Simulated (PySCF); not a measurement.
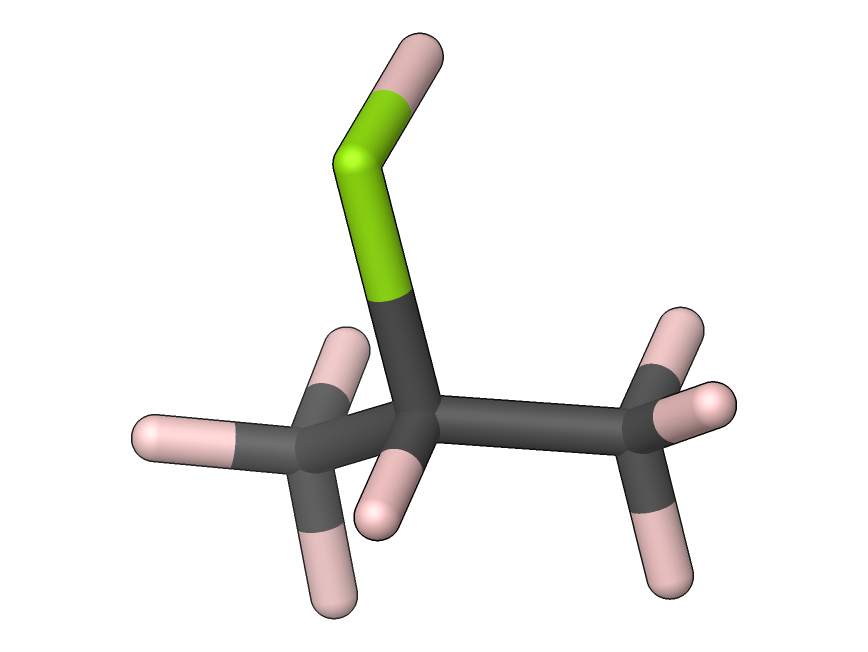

The picture shows a molecular structure as a stick model. Colours: carbon dark grey, selenium green, hydrogen pink.

Computed geometry: GFN2-xTB optimisation. No frequency run is at hand to confirm it as a minimum.

Identify the structure.

Formula C₃H₈Se. As SMILES it reads `CC(C)[SeH]`. It has no ring. Coordination: 3 C tetrahedral; 1 Se bent.

More results for the same structure follow; atom numbers are the same in all pictures, views and colours differ.

### Geometry

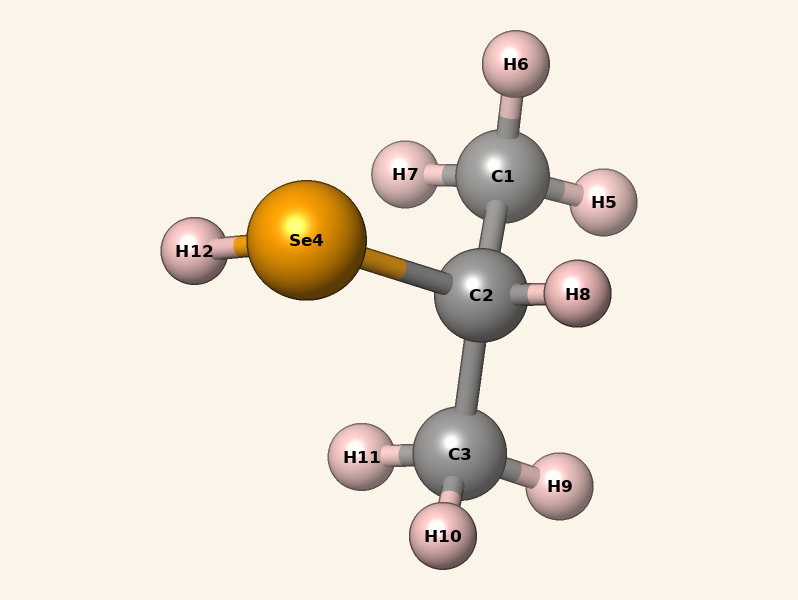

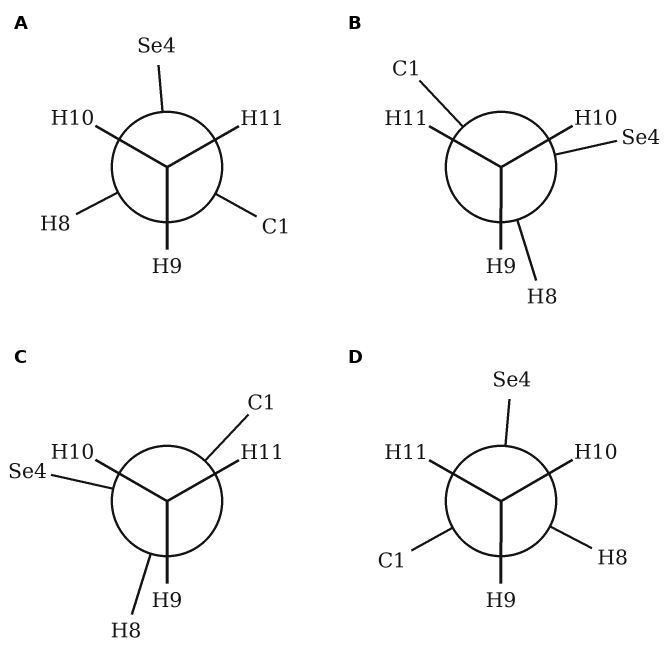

Atoms fade into the background with distance from the viewer. Bonds that would overlap in a projection are set slightly apart. No frequency run is at hand to confirm it as a minimum.

Which Newman projection shows the view along C3–C2, with C3 in front?

Answer. D. The torsion angle H9–C3–C2–Se4 is −175°, antiperiplanar (anti).

### NMR shielding

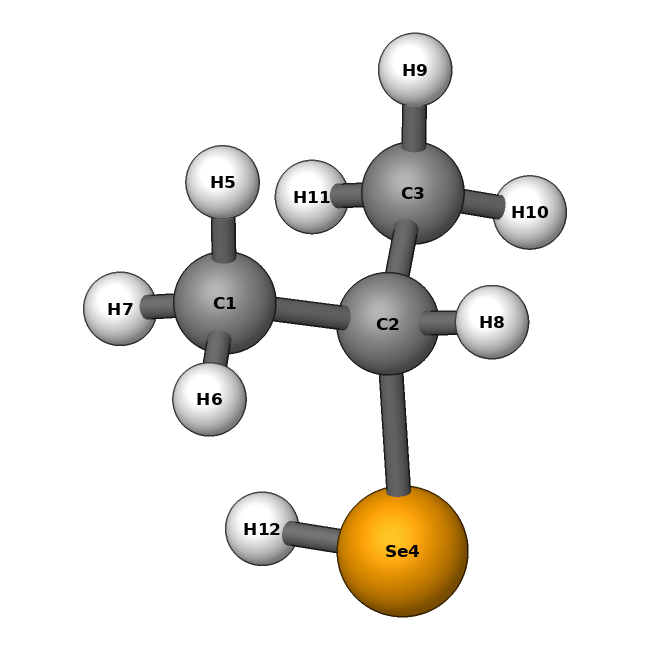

No frequency run is at hand to confirm it as a minimum. Level of theory: GIAO PBE0/pcSseg-1 NMR shielding, non-relativistic, gas phase (PySCF 2.14.0). Principal shieldings σ11 ≤ σ22 ≤ σ33, span Ω = σ33 − σ11, skew κ = 3(σiso − σ22)/Ω.

Give the shielding tensors of the C atoms.

```
atom    σ11    σ22    σ33   σiso     Ω     κ
  C1  133.1  145.9  184.0  154.3  50.9  0.50
  C2  128.1  139.3  164.6  144.0  36.5  0.39
  C3  133.1  145.8  184.1  154.3  50.9  0.50
```

Shieldings and span in ppm.

### Polarisability

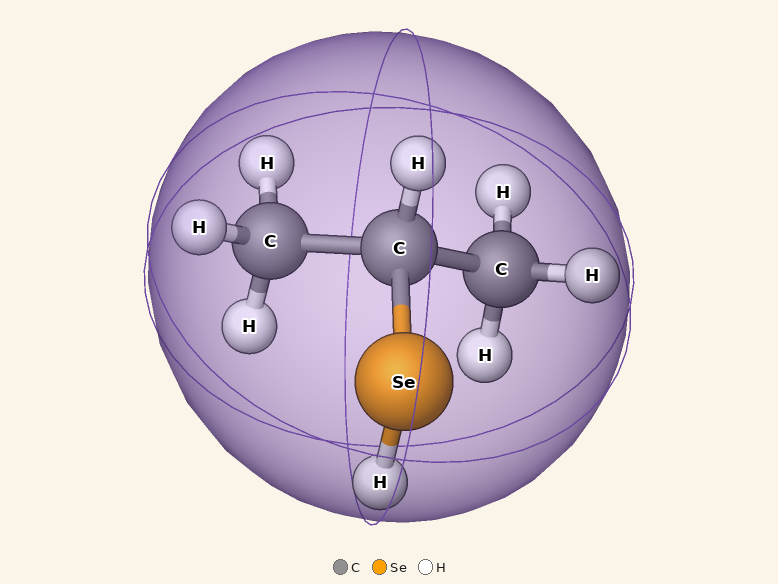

The ellipsoid shows the static dipole polarisability: its half-axes are proportional to the principal values. No frequency run is at hand to confirm it as a minimum. Computed with PBE0/def2-SVPD (PySCF 2.14.0).

How large and how anisotropic is the polarisability?

Answer. Principal values 58.4, 66.2, 78.6 bohr³; mean 67.7 bohr³ (10.03 Å³); anisotropy 17.7 bohr³, so the longest axis is 1.35 times the shortest.

### Charges

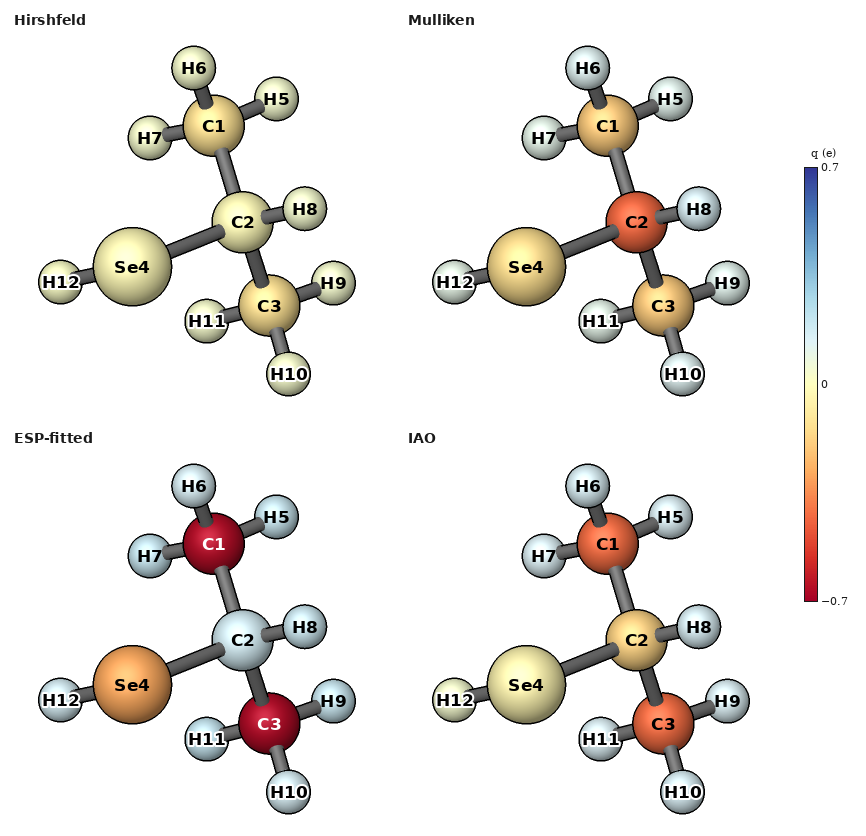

Atomic charges of one calculation by 4 schemes, on one colour scale. No frequency run is at hand to confirm it as a minimum. Level of theory: PBE0/pcSseg-1 (PySCF 2.14.0).

Which scheme gives the most polar picture (largest mean size of the charges)?

Answer. The ESP-fitted charges are the largest in size here, and the Hirshfeld charges the smallest.

On which atom do the schemes disagree most?

Answer. On C2 (from −0.43 to 0.17 e).

List the charges (e), one line for each set of equivalent atoms. Atoms whose distances differ by more than 0.02 Å in this geometry are listed apart.

```tsv
atom	Hirshfeld	Mulliken	ESP-fitted	IAO
C1	−0.13	−0.19	−0.66	−0.42
C2	−0.02	−0.43	0.17	−0.17
C3	−0.13	−0.19	−0.67	−0.42
Se4	−0.02	−0.14	−0.29	−0.04
H5, H9	0.04	0.12	0.19	0.14
H6	0.04	0.13	0.15	0.15
H7	0.04	0.11	0.20	0.14
H8	0.04	0.15	0.18	0.15
H10	0.04	0.13	0.15	0.15
H11	0.04	0.11	0.20	0.14
H12	0.02	0.10	0.16	0.04
```

Mulliken values depend strongly on the basis set and can even reverse the polarity of a bond. The geometry is semi-empirical. Around Se such bond lengths and angles can be off by a tenth of an ångström or more and by several degrees, and values that hang on the shape move with them.

Wall time of the runs with 12 atoms in the input: PBE0/pcSseg-1 NMR shielding, 12 s; TDDFT PBE0/def2-SVPD, 14 s. They ran on one thread of AMD EPYC 7B13. Each time covers all that its run computed. The hosts were shared with other jobs.
